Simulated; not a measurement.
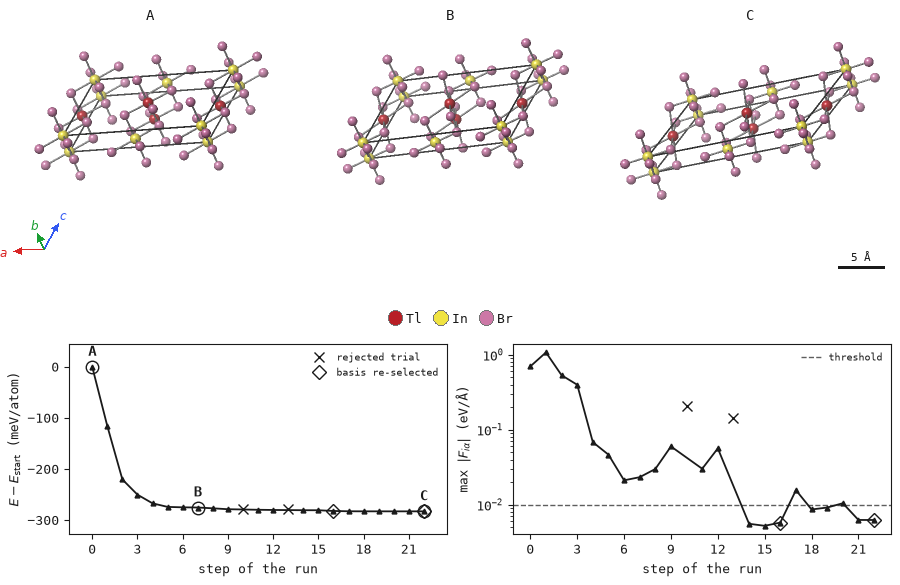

Frames of a relaxation of solid TlInBr$_{4}$ (built on the CaPbI4-12 type type), marked on the history of the run. Style: ball-and-stick. Shown: the conventional cell (2 times the calculation's cell), from a free direction. Lengths and directions refer to the drawn axes.

Computed with an electronic-structure code, DFT, PBEsol, plane waves, PAW.

Input
```yaml
crystal:
  lattice:
    - [7.63869039, -2.10014903, 0.0]
    - [7.63869039, 2.10014903, 0.0]
    - [-3.51220076, 0.0, 6.44730753]
  atoms:
    - { symbol: Tl, position: [0.5, 0.5, 0.5] }
    - { symbol: In, position: [0.0, 0.0, 0.0] }
    - { symbol: Br, position: [0.62490055, 0.62490055, 0.30127093] }
    - { symbol: Br, position: [0.12200605, 0.12200605, 0.7810905] }
    - { symbol: Br, position: [0.37509945, 0.37509945, 0.69872907] }
    - { symbol: Br, position: [0.87799395, 0.87799395, 0.2189095] }
kpoints:
  mp_grid: { grid: [6, 6, 4] }
hamiltonian:
  xc: pbesol
scf:
  occupations: { method: fermi_dirac, width: 0.03 }
relax:
  f_tol: 0.01
  cell: {}
  max_steps: 120
```

Launched with:
```bash
dft run input.yaml --threads 2 --pin off --max-ram 2211MiB --backend cpu --events-out ev --progress --plain --runs-dir out
```

What happens along the run?

Answer. After 18 accepted moves (22 points after the start) the energy has fallen by 283 meV per atom. Largest force component: 0.7 eV/Å at the start, 0.0063 eV/Å at the end. Pressure: −0.17 GPa at the start and 0.00 GPa at the end. The line search rejected the trial steps at points 10, 13 of the run. The SCF was repeated twice at an unchanged geometry on a basis and grid sized afresh for the cell, which shifted the energy by 1.4 meV per atom at most. The largest moves relative to the cell, 1.21 Å, are those of Br4 and Br6. Br6 goes roughly along −c. In and Tl stay in place. The volume changes by −3.1 %, with a 15.277 → 17.153 Å (+12.3 %), b 4.200 → 4.042 Å (−3.8 %), c 7.342 → 8.147 Å (+11.0 %), β 118.6° → 134.8°. Near-neighbour distances that change, for instance: Tl1–Br3 2.904 → 3.305 Å, In2–Br4 2.987 → 2.607 Å, Tl1–Br4 2.909 → 3.283 Å, In2–Br3 2.984 → 2.760 Å. Bond angles that change, for instance: Br4–Tl1–Br4 92.4° → 76.0°, Br4–Tl1–Br6 87.6° → 104.0°, Tl1–Br6–Tl1 92.4° → 76.0°. The space group stays C2/m (No. 12). From step 0 to 7: Br atoms move most (0.70 Å), volume +4.0 %, energy −275 meV per atom. From step 7 to 22: Br atoms move most (0.52 Å), volume −6.9 %, energy −7.5 meV per atom.

```json
{"step": "0", "E − E(0), meV/atom": "0.00", "largest force component, eV/Å": "0.7017", "pressure, GPa": "-0.17", "volume, Å³/atom": "34.477", "note": ""}
{"step": "1", "E − E(0), meV/atom": "-115.90", "largest force component, eV/Å": "1.0775", "pressure, GPa": "-0.58", "volume, Å³/atom": "33.928", "note": ""}
{"step": "2", "E − E(0), meV/atom": "-220.36", "largest force component, eV/Å": "0.5347", "pressure, GPa": "0.21", "volume, Å³/atom": "33.817", "note": ""}
{"step": "3", "E − E(0), meV/atom": "-250.05", "largest force component, eV/Å": "0.3990", "pressure, GPa": "1.49", "volume, Å³/atom": "34.457", "note": ""}
{"step": "4", "E − E(0), meV/atom": "-267.01", "largest force component, eV/Å": "0.0685", "pressure, GPa": "0.15", "volume, Å³/atom": "35.427", "note": ""}
{"step": "5", "E − E(0), meV/atom": "-274.00", "largest force component, eV/Å": "0.0466", "pressure, GPa": "-0.13", "volume, Å³/atom": "36.206", "note": ""}
{"step": "6", "E − E(0), meV/atom": "-274.84", "largest force component, eV/Å": "0.0212", "pressure, GPa": "-0.11", "volume, Å³/atom": "36.061", "note": ""}
{"step": "7", "E − E(0), meV/atom": "-275.18", "largest force component, eV/Å": "0.0233", "pressure, GPa": "-0.08", "volume, Å³/atom": "35.867", "note": ""}
{"step": "8", "E − E(0), meV/atom": "-276.76", "largest force component, eV/Å": "0.0300", "pressure, GPa": "0.11", "volume, Å³/atom": "35.097", "note": ""}
{"step": "9", "E − E(0), meV/atom": "-278.53", "largest force component, eV/Å": "0.0600", "pressure, GPa": "0.15", "volume, Å³/atom": "34.314", "note": ""}
{"step": "10", "E − E(0), meV/atom": "-277.19", "largest force component, eV/Å": "0.2092", "pressure, GPa": "-0.11", "volume, Å³/atom": "33.531", "note": "rejected"}
{"step": "11", "E − E(0), meV/atom": "-279.62", "largest force component, eV/Å": "0.0302", "pressure, GPa": "0.00", "volume, Å³/atom": "34.049", "note": ""}
{"step": "12", "E − E(0), meV/atom": "-280.01", "largest force component, eV/Å": "0.0565", "pressure, GPa": "0.08", "volume, Å³/atom": "33.909", "note": ""}
{"step": "13", "E − E(0), meV/atom": "-277.85", "largest force component, eV/Å": "0.1448", "pressure, GPa": "-0.57", "volume, Å³/atom": "33.895", "note": "rejected"}
{"step": "14", "E − E(0), meV/atom": "-280.50", "largest force component, eV/Å": "0.0056", "pressure, GPa": "-0.01", "volume, Å³/atom": "33.734", "note": ""}
{"step": "15", "E − E(0), meV/atom": "-280.54", "largest force component, eV/Å": "0.0052", "pressure, GPa": "-0.01", "volume, Å³/atom": "33.624", "note": ""}
{"step": "16", "E − E(0), meV/atom": "-281.97", "largest force component, eV/Å": "0.0058", "pressure, GPa": "0.07", "volume, Å³/atom": "33.624", "note": "same geometry, new basis"}
{"step": "17", "E − E(0), meV/atom": "-282.56", "largest force component, eV/Å": "0.0157", "pressure, GPa": "0.11", "volume, Å³/atom": "33.213", "note": ""}
{"step": "18", "E − E(0), meV/atom": "-282.67", "largest force component, eV/Å": "0.0087", "pressure, GPa": "0.05", "volume, Å³/atom": "33.180", "note": ""}
{"step": "19", "E − E(0), meV/atom": "-282.70", "largest force component, eV/Å": "0.0092", "pressure, GPa": "-0.01", "volume, Å³/atom": "33.311", "note": ""}
{"step": "20", "E − E(0), meV/atom": "-282.71", "largest force component, eV/Å": "0.0105", "pressure, GPa": "-0.02", "volume, Å³/atom": "33.392", "note": ""}
{"step": "21", "E − E(0), meV/atom": "-282.71", "largest force component, eV/Å": "0.0063", "pressure, GPa": "0.00", "volume, Å³/atom": "33.406", "note": ""}
{"step": "22", "E − E(0), meV/atom": "-282.69", "largest force component, eV/Å": "0.0063", "pressure, GPa": "0.00", "volume, Å³/atom": "33.406", "note": "same geometry, new basis"}
```

The PBEsol relaxation behind this (6 atoms in its input) took 3.3 min (wall time) on 2 threads of Intel Xeon Platinum 8259CL (Skylake/Cascade Lake), with a peak memory of 0.77 GiB. The host was shared, so the time is rough. The program was a development build.
